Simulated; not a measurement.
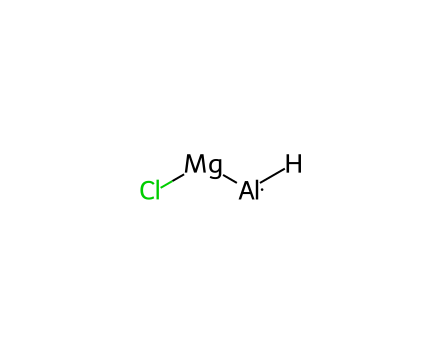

(Drawn from a calculation with the program.)

The species is neutral and a spin doublet.

Transcribe the drawing into SMILES.

Answer. [AlH][Mg][Cl]

Give the formula, hydrogens included.

Answer. AlClHMg.

The PBE0-D4/def2-TZVP relaxation behind this (4 atoms in its input) took 16 s of wall time on 2 threads of Intel Xeon 6975P-C. The host was shared, and the program was a development build.
